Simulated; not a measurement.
Single-point calculation of CH$_{3}$NSi

CH$_{3}$NSi, computed with CCSD(T)/pcseg-1, RHF.

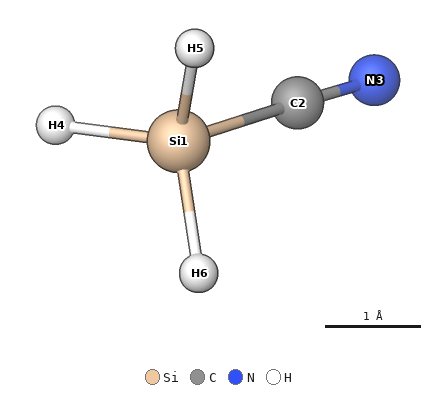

*The structure (ball-and-stick view, seen at a tilt; atoms are numbered from 1 in the order of the input).*

Input file:
```yaml
basis:
  gaussian:
    orbitals: pcseg-1.json
crystal:
  periodic: [false, false, false]
  atoms:
    - {symbol: Si, position_ang: [2.017450, -0.314930, -0.044320]}
    - {symbol: C, position_ang: [1.042040, -0.363270, 1.550540]}
    - {symbol: "N", position_ang: [0.397350, -0.382780, 2.498480]}
    - {symbol: H, position_ang: [3.403380, -0.544300, 0.380200]}
    - {symbol: H, position_ang: [1.857130, 1.018850, -0.612300]}
    - {symbol: H, position_ang: [1.538100, -1.411540, -0.877800]}
magnetization:
  spin_polarized: false
correlation:
  method: ccsd_t
  frozen_orbitals: {C: 1, H: 0, "N": 1, Si: 5}
scf:
  omitted_lower_state_checks: [cluster_reference, increment]
```

Command:
```bash
dft run in.yaml --threads 1 --pin off --max-ram 2610MiB --events-out events.jsonl --progress --plain --runs-dir runs
```

The program's output:
```
Functional definition: HF
  name "HF"
  exchange = exact_x
  correlation = 0
these checks for a lower state are left out or cut short: cluster_reference, increment
619 factors; integrals over basis functions are off by at most 1.2e-3 eV
mean field evaluation 1: about -10417.9430 eV, gradient 2.8e1 eV
mean field evaluation 2: about -10417.9535 eV, gradient 2.8e1 eV
mean field evaluation 4: about -10420.3968 eV, gradient 3.4e0 eV
mean field evaluation 8: about -10420.4519 eV, gradient 1.6e-4 eV
mean field -10420.45187790 eV, -382.9445432769 hartree, gradient 1.9e-6 eV, S^2 0.000000; 0 other end points of the search recorded, 0 dependent functions left out
7 core orbitals not correlated: weight in the atoms' cores, before any rotation towards them, 1.000 or more for the frozen orbitals, at most 0.000 for the correlated occupied ones
reference -10420.45187790 eV, -382.9445432769 hartree; 8, 8 occupied and 46, 46 virtual orbitals, 619 factors
second order -10.14676485 eV of doubles, -0.00000000 eV of singles
cycle   1  -10.30766917 eV  change   -1.6e-1 eV  update   9.1e-2
cycle   2  -10.71393791 eV  change   -4.1e-1 eV  update   2.8e-2
cycle   3  -10.79875483 eV  change   -8.5e-2 eV  update   1.3e-2
cycle   4  -10.80185563 eV  change   -3.1e-3 eV  update   3.4e-3
cycle   5  -10.80432780 eV  change   -2.5e-3 eV  update   1.3e-3
cycle   6  -10.80448431 eV  change   -1.6e-4 eV  update   2.9e-4
cycle   7  -10.80456963 eV  change   -8.5e-5 eV  update   7.5e-5
cycle   8  -10.80461469 eV  change   -4.5e-5 eV  update   2.2e-5
cycle   9  -10.80461671 eV  change   -2.0e-6 eV  update   7.1e-6
perturbative correction -0.40275935 eV, -0.0148011331 hartree
Total energy: -10431.65925396 eV, -383.3564067505 hartree
Checks for a lower state left out: cluster_reference, increment
```

Results in brief:

```json
{"quantity": "outcome", "value": "converged"}
{"quantity": "total energy", "value": "−383.356407 hartree"}
{"quantity": "SCF energy", "value": "−382.944543 hartree"}
{"quantity": "MP2 energy", "value": "−383.317430 hartree"}
{"quantity": "CCSD energy", "value": "−383.341606 hartree"}
{"quantity": "correlation energy", "value": "−0.411863 hartree"}
{"quantity": "(T) correction", "value": "−0.014801 hartree"}
{"quantity": "basis functions", "value": "61"}
{"quantity": "T1 diagnostic", "value": "0.013"}
{"quantity": "SCF solution under orbital rotations", "value": "stable"}
{"quantity": "hardware", "value": "1 thread of Intel Xeon @ 2.50GHz (Skylake/Cascade Lake), 189 GiB of memory available, shared host"}
{"quantity": "wall time", "value": "2.5 s"}
{"quantity": "peak memory", "value": "0.14 GiB"}
```
